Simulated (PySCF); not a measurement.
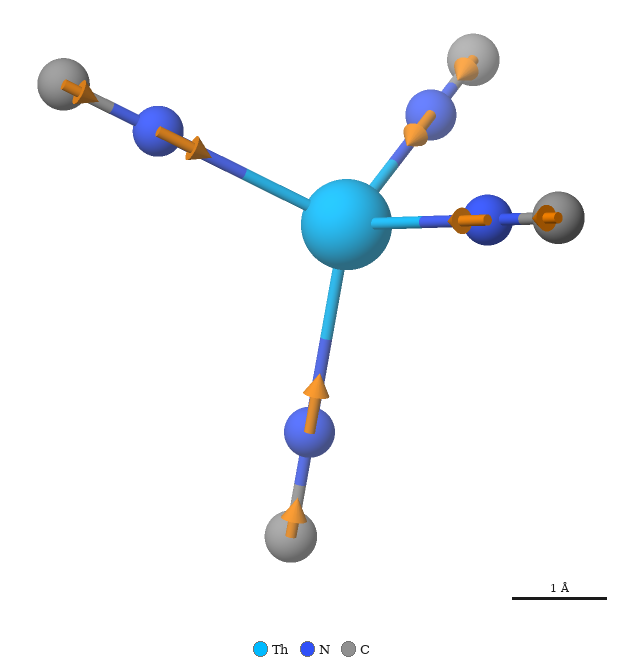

This is a relaxation of ThC4N4. The starting structure is drawn; orange arrows show the displacements, 10 times their true length. The two geometries are superimposed by the best rigid fit.

Style: ball-and-stick. Shown from a free direction.

Computed with PySCF, RKS PBE, Th Stuttgart RSC 1997 with ECP60, N def2-SVP, C def2-SVP; non-relativistic Hamiltonian with scalar-relativistic core potentials; density fitting. Set-up: symmetry kept (Td).

> Which element moves most?

Nitrogen: up to 0.067 Å, against 0.044 Å for carbon.

> What did the optimiser do to the structure, and how much energy did it gain?

The largest moves after the best rigid fit, 0.067 Å, are those of N atoms. Largest moves by element: N 0.067 Å, C 0.044 Å. Th stays in place. Some distances before and after: N–Th 2.349 → 2.282 Å, C–N 1.180 → 1.203 Å. The energy falls by 23.2 kJ/mol in 5 geometry steps. The largest force component goes from 1.9 to 0.00019 eV/Å. The run took 49 s on 4 threads of Arm Neoverse V2, with other jobs on the host, peak memory 1.4 GiB.
